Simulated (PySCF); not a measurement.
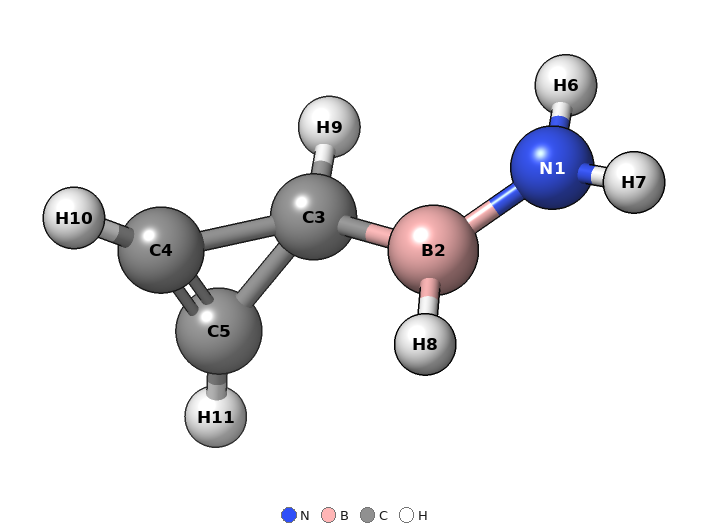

The geometry was computed by an optimisation with GFN2-xTB. No frequency run is at hand to confirm it as a minimum. Method: B3LYP/pcJ-1 indirect spin-spin coupling, non-relativistic, gas phase (PySCF 2.14.0). Isotopes: 11B, 13C, 1H, 15N.

Give the spin–spin coupling constants of these pairs, with the number of bonds between them: N1/B2, N1/H7, B2/H8, B2/C3, N1/C3, N1/H8, B2/H9, B2/H7, N1/C4, N1/H9, N1/C5, B2/H11, B2/H10.

```csv
pair,bonds apart,J (Hz)
"N1, B2",1,−29.0
"N1, H7",1,−85.5
"B2, H8",1,132.2
"B2, C3",1,78.4
"N1, C3",2,−3.7
"N1, H8",2,−4.9
"B2, H9",2,6.8
"B2, H7",2,0.6
"N1, C4",3,−0.9
"N1, H9",3,−1.4
"N1, C5",3,−0.9
"B2, H11",3,−0.8
"B2, H10",3,−0.8
```

The geometry is semi-empirical. Around B such bond lengths and angles can be off by a tenth of an ångström or more and by several degrees, and values that hang on the shape move with them.

Timing: the B3LYP/pcJ-1 indirect spin-spin coupling run behind this (11 atoms in its input) took 35 s of wall time on one thread of Arm Neoverse N1, with a peak memory of 0.94 GiB. The host was shared with other jobs.
